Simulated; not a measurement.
# The crystal structure of SnSe

SnSe (space group I4̄2m, No. 121), a = 5.684 Å and c = 15.878 Å. Cell and atoms were relaxed with PBEsol.

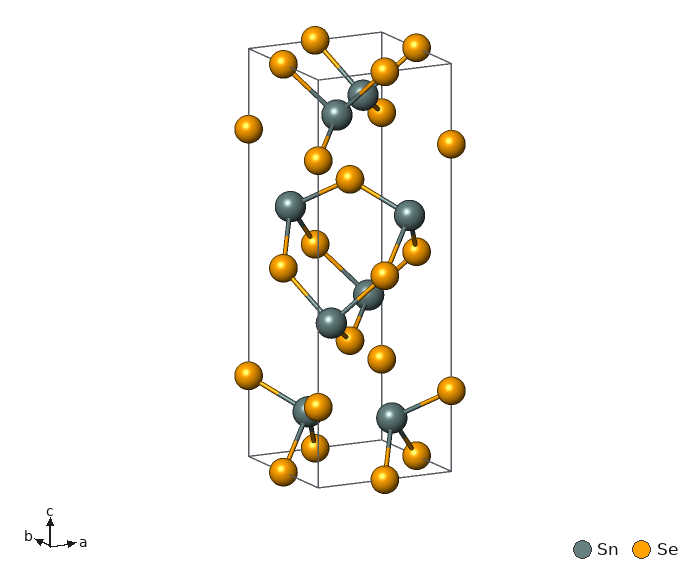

Thin lines mark the conventional cell.

Each Sn has three Se neighbours, one at 2.66 Å and two at 2.79 Å. The bonds drawn link the atoms into layers; none run from one layer to the next.

The conventional cell holds 8 formula units in 513.1 Å³, which makes a density of 5.12 g/cm³. The structure was constructed for the calculation and doesn't come from an experiment.

Cost of the run (cell relaxation, PBEsol, SnSe, 8 atoms, k-mesh 6×6×6, cutoff 420 eV): 4.3 min of wall time on 4 threads of Arm Neoverse V2, shared host.
